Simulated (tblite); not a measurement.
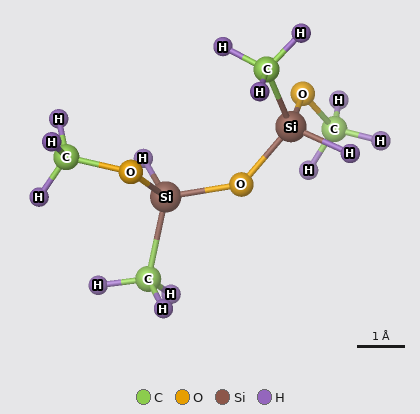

**Figure 1.** The structure as given in the input (ball-and-stick view, seen at a tilt). Bond lengths as drawn: C–H 1.08 to 1.10 Å, C–O 1.43 Å, C–Si 1.85 to 1.86 Å, H–Si 1.47 to 1.49 Å and O–Si 1.66 to 1.67 Å.

**Geometry relaxation, with input and output: C4H14O3Si2 (part 1 of 2)**

C4H14O3Si2, computed with GFN2-xTB geometry optimisation, gas phase (tblite 0.8.0).

Input file:
```
{"job": {"xc": "GFN2-xTB", "basis": "xTB", "kind": "relax"}, "charge": 0, "multiplicity": 1}
C      3.053800     1.332400     0.274600
O      1.870300     1.018700    -0.468900
Si     1.163800    -0.469900    -0.197400
C      2.059000    -1.834500    -1.061800
O     -0.432800    -0.385700    -0.658100
Si    -1.824800     0.426800    -0.275600
C     -1.574600     2.255700    -0.073500
O     -2.495400    -0.265800     1.083200
C     -3.009900    -1.591500     0.969800
H      3.854100     0.632700     0.061400
H      3.369900     2.332900    -0.028800
H      2.840300     1.355800     1.354300
H      1.189000    -0.729200     1.266600
H      1.586400    -2.807200    -0.858700
H      2.071500    -1.681300    -2.134800
H      3.093600    -1.903500    -0.696200
H     -2.773200     0.221300    -1.384300
H     -1.151900     2.690500    -0.975500
H     -0.897900     2.475000     0.766700
H     -2.520800     2.756300     0.140300
H     -2.229100    -2.297500     0.715800
H     -3.425000    -1.873200     1.943700
H     -3.821000    -1.631600     0.247200
```

The first line tells a small driver script what to run in tblite; the rest is the geometry in Å.

Machine: 1 CPU thread, shared host.

Run as:
```bash
OMP_NUM_THREADS=1 python <driver script> task.json out
```

The program's output:
```
step      E/eV     max force
  0    -858.09492    2.123
  1    -858.22066    0.648
  2    -858.25198    0.372
  3    -858.27495    0.411
  4    -858.29155    0.383
  5    -858.30963    0.355
  6    -858.32783    0.359
  7    -858.34611    0.290
  8    -858.36115    0.276
  9    -858.37276    0.198
 10    -858.38190    0.201
 11    -858.39133    0.224
 12    -858.40277    0.282
 13    -858.41499    0.210
 14    -858.42534    0.196
 15    -858.43314    0.224
 16    -858.44075    0.248
 17    -858.44871    0.234
 18    -858.45506    0.167
 19    -858.45986    0.148
 20    -858.46465    0.158
 21    -858.47026    0.209
 22    -858.47606    0.187
 23    -858.48025    0.116
 24    -858.48270    0.098
 25    -858.48464    0.093
 26    -858.48640    0.098
 27    -858.48771    0.066
 28    -858.48870    0.065
 29    -858.48969    0.065
 30    -858.49085    0.074
 31    -858.49197    0.061
 32    -858.49275    0.065
 33    -858.49333    0.068
 34    -858.49403    0.067
 35    -858.49498    0.071
 36    -858.49616    0.086
 37    -858.49739    0.080
 38    -858.49851    0.058
 39    -858.49955    0.060
 40    -858.50053    0.065
 41    -858.50134    0.057
 42    -858.50196    0.062
 43    -858.50249    0.055
 44    -858.50303    0.048
 45    -858.50352    0.040
 46    -858.50380    0.037
 47    -858.50380    0.037
 48    -858.50392    0.033
 49    -858.50418    0.034
 50    -858.50429    0.033
 51    -858.50453    0.027
 52    -858.50466    0.025
 53    -858.50483    0.028
 54    -858.50500    0.029
 55    -858.50521    0.035
 56    -858.50537    0.031
 57    -858.50549    0.026
 58    -858.50560    0.026
 59    -858.50572    0.024
 60    -858.50584    0.032
 61    -858.50594    0.031
 62    -858.50603    0.026
 63    -858.50614    0.025
 64    -858.50626    0.023
 65    -858.50636    0.026
 66    -858.50646    0.028
 67    -858.50658    0.033
 68    -858.50675    0.032
 69    -858.50695    0.034
 70    -858.50717    0.030
 71    -858.50738    0.028
 72    -858.50759    0.035
 73    -858.50779    0.031
 74    -858.50799    0.034
 75    -858.50820    0.031
 76    -858.50838    0.030
 77    -858.50853    0.026
 78    -858.50865    0.027
 79    -858.50875    0.030
 80    -858.50884    0.026
 81    -858.50893    0.022
 82    -858.50901    0.021
 83    -858.50910    0.019
 84    -858.50918    0.021
 85    -858.50927    0.022
 86    -858.50938    0.021
 87    -858.50948    0.020
 88    -858.50958    0.020
 89    -858.50965    0.017
 90    -858.50973    0.019
 91    -858.50982    0.019
 92    -858.50992    0.019
 93    -858.51002    0.021
 94    -858.51011    0.019
 95    -858.51022    0.020
 96    -858.51035    0.023
 97    -858.51052    0.025
 98    -858.51065    0.022
 99    -858.51074    0.024
100    -858.51083    0.025
101    -858.51092    0.023
102    -858.51114    0.023
103    -858.51125    0.022
104    -858.51138    0.021
105    -858.51149    0.022
106    -858.51169    0.030
107    -858.51192    0.032
108    -858.51209    0.021
109    -858.51216    0.023
110    -858.51220    0.016
111    -858.51223    0.014
112    -858.51229    0.012
113    -858.51234    0.015
114    -858.51239    0.013
115    -858.51243    0.012
116    -858.51247    0.013
117    -858.51252    0.013
118    -858.51257    0.012
119    -858.51261    0.014
120    -858.51263    0.013
121    -858.51267    0.014
122    -858.51272    0.017
123    -858.51279    0.016
124    -858.51285    0.016
125    -858.51291    0.014
126    -858.51297    0.019
127    -858.51305    0.021
128    -858.51310    0.014
129    -858.51313    0.012
130    -858.51315    0.010
131    -858.51316    0.009
132    -858.51318    0.011
133    -858.51320    0.010
134    -858.51321    0.009
135    -858.51323    0.010
136    -858.51325    0.014
137    -858.51328    0.013
138    -858.51330    0.007
139    -858.51331    0.008
140    -858.51333    0.009
141    -858.51336    0.015
142    -858.51340    0.018
143    -858.51345    0.014
144    -858.51347    0.009
145    -858.51349    0.008
146    -858.51350    0.008
147    -858.51351    0.007
148    -858.51351    0.007
149    -858.51352    0.007
150    -858.51353    0.007
151    -858.51354    0.007
152    -858.51354    0.007
153    -858.51355    0.005
154    -858.51355    0.004
155    -858.51356    0.004
156    -858.51356    0.005
157    -858.51357    0.004
158    -858.51357    0.005
159    -858.51358    0.005
160    -858.51358    0.005
161    -858.51359    0.004
162    -858.51359    0.004
```

Trajectory as extended XYZ (Å, eV, eV/Å), 12 frames, from step=0 to step=162:
```
23
Properties=species:S:1:pos:R:3:forces:R:3 step=0 energy=-858.09492
C     3.0538    1.3324    0.2746   -0.7400   0.4640  -0.2850
O     1.8703    1.0187   -0.4689    0.3320  -0.8460   0.8310
Si    1.1638   -0.4699   -0.1974   -1.3340   1.5350   0.6080
C     2.0590   -1.8345   -1.0618    0.3980  -1.1070  -0.1990
O    -0.4328   -0.3857   -0.6581    0.6380   0.3110   0.2890
Si   -1.8248    0.4268   -0.2756   -0.0270  -1.0440   0.1820
C    -1.5746    2.2557   -0.0735    0.1650   0.6820   0.7640
O    -2.4954   -0.2658    1.0832    0.1180  -0.2640  -0.9970
C    -3.0099   -1.5915    0.9698   -0.0990   0.5290   0.7540
H     3.8541    0.6327    0.0614    0.0280  -0.1730   0.0210
H     3.3699    2.3329   -0.0288   -0.0520  -0.0570  -0.0550
H     2.8403    1.3558    1.3543    0.0760  -0.1530  -0.3340
H     1.1890   -0.7292    1.2666   -0.0630   0.0670  -0.2490
H     1.5864   -2.8072   -0.8587    0.2220   0.3710  -0.1880
H     2.0715   -1.6813   -2.1348    0.1170  -0.1140  -0.0760
H     3.0936   -1.9035   -0.6962   -0.3630   0.0400  -0.2530
H    -2.7732    0.2213   -1.3843    0.2810  -0.2070  -0.0500
H    -1.1519    2.6905   -0.9755   -0.0230  -0.0960   0.1500
H    -0.8979    2.4750    0.7667   -0.2190  -0.0090  -0.4070
H    -2.5208    2.7563    0.1403    0.2040  -0.0340  -0.0840
H    -2.2291   -2.2975    0.7158    0.1620  -0.0390  -0.2040
H    -3.4250   -1.8732    1.9437    0.1110   0.1380  -0.0140
H    -3.8210   -1.6316    0.2472    0.0690   0.0060  -0.2020
23
Properties=species:S:1:pos:R:3:forces:R:3 step=14 energy=-858.42534
C     3.0318    1.3542    0.2669    0.0310   0.0710  -0.0350
O     1.8276    0.9526   -0.3059   -0.0450   0.1300   0.0180
Si    1.1092   -0.4883   -0.1038    0.0760   0.0120  -0.0150
C     2.0078   -1.8517   -1.0649    0.0290  -0.1080  -0.0310
O    -0.3685   -0.2825   -0.7085    0.0560  -0.1190   0.0100
Si   -1.7969    0.4224   -0.3671   -0.0280  -0.0310  -0.0370
C    -1.5866    2.2606   -0.0093    0.0190   0.0670   0.0420
O    -2.4995   -0.2571    0.9301   -0.0640  -0.0040  -0.0050
C    -2.9932   -1.5665    0.9901   -0.0420  -0.0220   0.0880
H     3.8330    0.6625    0.0105    0.1030  -0.0810   0.0240
H     3.2816    2.3398   -0.1175    0.0070   0.1240  -0.0770
H     2.9453    1.4143    1.3533    0.0180  -0.0590   0.0400
H     1.0540   -0.7805    1.3255   -0.0510  -0.1220   0.1420
H     1.5697   -2.8344   -0.9195   -0.0160   0.0370   0.0450
H     2.0053   -1.6610   -2.1362    0.0390   0.0490   0.0660
H     3.0437   -1.9076   -0.7319   -0.0750  -0.0110  -0.0920
H    -2.5024    0.0573   -1.5884   -0.1190   0.0910  -0.1260
H    -1.1397    2.7000   -0.8963   -0.0250   0.0940   0.0830
H    -0.9160    2.4501    0.8236    0.0710  -0.1150  -0.0270
H    -2.5078    2.7889    0.2103   -0.0750  -0.0990  -0.1100
H    -2.2204   -2.2997    0.7562    0.0810   0.0370  -0.0660
H    -3.3582   -1.7518    1.9977    0.0030   0.0590   0.1480
H    -3.8245   -1.6946    0.2954    0.0080   0.0020  -0.0850
23
Properties=species:S:1:pos:R:3:forces:R:3 step=29 energy=-858.48969
C     3.0530    1.3820    0.2646   -0.0290   0.0020  -0.0030
O     1.7982    0.9478   -0.1599   -0.0410   0.0210  -0.0090
Si    1.1150   -0.5185   -0.0293    0.0080  -0.0340  -0.0420
C     1.9924   -1.8508   -1.0564    0.0000  -0.0130   0.0080
O    -0.3464   -0.3388   -0.6901   -0.0140  -0.0110   0.0100
Si   -1.7785    0.4105   -0.4822   -0.0190   0.0090   0.0000
C    -1.5896    2.2243   -0.0076   -0.0100  -0.0140   0.0040
O    -2.5815   -0.2100    0.7839   -0.0320   0.0300   0.0130
C    -2.9803   -1.5324    1.0003   -0.0030   0.0330  -0.0030
H     3.8384    0.6899   -0.0474    0.0110   0.0010   0.0110
H     3.2377    2.3613   -0.1788    0.0140   0.0000  -0.0120
H     3.0744    1.4749    1.3531    0.0370  -0.0240   0.0100
H     0.9817   -0.9078    1.3789    0.0350  -0.0100   0.0080
H     1.5224   -2.8207   -0.9227    0.0460   0.0150  -0.0240
H     1.9509   -1.6116   -2.1173    0.0240  -0.0150   0.0530
H     3.0385   -1.9510   -0.7763   -0.0520   0.0040  -0.0130
H    -2.4294    0.1203   -1.7593    0.0280   0.0160  -0.0080
H    -1.1317    2.7757   -0.8226   -0.0320   0.0000   0.0570
H    -0.9479    2.3235    0.8639   -0.0110   0.0270  -0.0380
H    -2.5460    2.6803    0.2244    0.0330   0.0340  -0.0290
H    -2.1639   -2.2285    0.7940   -0.0070   0.0160   0.0070
H    -3.2854   -1.6203    2.0445    0.0040  -0.0330  -0.0220
H    -3.8267   -1.7730    0.3522    0.0090  -0.0550   0.0220
23
Properties=species:S:1:pos:R:3:forces:R:3 step=44 energy=-858.50303
C     3.0428    1.3634    0.2504   -0.0060   0.0010   0.0040
O     1.7644    0.9390   -0.1135    0.0200  -0.0120  -0.0130
Si    1.1104   -0.5444   -0.0067   -0.0220   0.0100   0.0410
C     1.9997   -1.8504   -1.0585   -0.0050   0.0240   0.0230
O    -0.3818   -0.3646   -0.5913   -0.0070  -0.0220  -0.0090
Si   -1.8021    0.4311   -0.4891    0.0040   0.0220  -0.0240
C    -1.6072    2.2425   -0.0044   -0.0070   0.0060   0.0080
O    -2.7133   -0.1837    0.7059    0.0170   0.0160   0.0140
C    -2.9778   -1.5254    0.9963   -0.0040  -0.0080  -0.0050
H     3.8084    0.6662   -0.1011   -0.0170   0.0330   0.0140
H     3.2150    2.3447   -0.1959   -0.0040  -0.0320  -0.0140
H     3.1207    1.4526    1.3379    0.0100  -0.0370  -0.0230
H     1.0393   -0.9713    1.3974    0.0010   0.0010  -0.0040
H     1.5456   -2.8291   -0.9464   -0.0130  -0.0060  -0.0120
H     1.9850   -1.6022   -2.1161   -0.0160   0.0240   0.0030
H     3.0388   -1.9422   -0.7567    0.0310  -0.0020   0.0010
H    -2.3562    0.1786   -1.8208    0.0110  -0.0080   0.0260
H    -1.1367    2.8012   -0.8051    0.0110  -0.0180  -0.0220
H    -0.9772    2.3390    0.8739    0.0190   0.0070   0.0220
H    -2.5593    2.7116    0.2139   -0.0360   0.0010  -0.0030
H    -2.1025   -2.1487    0.8034    0.0130   0.0040  -0.0110
H    -3.2500   -1.5990    2.0505    0.0010   0.0160   0.0000
H    -3.8109   -1.8819    0.3861    0.0020  -0.0210  -0.0150
23
Properties=species:S:1:pos:R:3:forces:R:3 step=58 energy=-858.50560
C     3.0408    1.3534    0.2441   -0.0010   0.0040   0.0010
O     1.7626    0.9309   -0.1186   -0.0140  -0.0040   0.0020
Si    1.1047   -0.5485    0.0090   -0.0170  -0.0030   0.0190
C     1.9965   -1.8446   -1.0498    0.0000   0.0100   0.0020
O    -0.3849   -0.3768   -0.5860   -0.0040   0.0070   0.0190
Si   -1.7983    0.4318   -0.4842    0.0050   0.0070   0.0000
C    -1.6076    2.2443   -0.0037   -0.0020   0.0080  -0.0080
O    -2.7112   -0.1785    0.7119    0.0070   0.0070   0.0040
C    -2.9701   -1.5235    0.9918   -0.0010  -0.0070   0.0020
H     3.8074    0.6623   -0.1137   -0.0030  -0.0070  -0.0110
H     3.2092    2.3362   -0.1973    0.0070   0.0120  -0.0120
H     3.1234    1.4319    1.3308    0.0100  -0.0120   0.0170
H     1.0353   -0.9652    1.4157   -0.0040   0.0040  -0.0060
H     1.5447   -2.8265   -0.9573   -0.0030   0.0060  -0.0090
H     1.9737   -1.5697   -2.1009    0.0040  -0.0130  -0.0110
H     3.0381   -1.9378   -0.7557    0.0070  -0.0040   0.0030
H    -2.3536    0.1742   -1.8132    0.0040  -0.0020   0.0030
H    -1.1356    2.7938   -0.8100    0.0080   0.0090  -0.0100
H    -0.9813    2.3544    0.8764   -0.0050  -0.0100   0.0000
H    -2.5649    2.7093    0.2033   -0.0050   0.0050  -0.0020
H    -2.0885   -2.1386    0.8008    0.0080  -0.0030   0.0000
H    -3.2498   -1.6024    2.0430    0.0000  -0.0020   0.0150
H    -3.7956   -1.8833    0.3736   -0.0010  -0.0120  -0.0180
```

The GFN2-xTB geometry optimisation behind this (23 atoms in its input) needed 1.6 s (wall time) on one thread of Arm Neoverse V1. The machine was shared, so the time is rough.
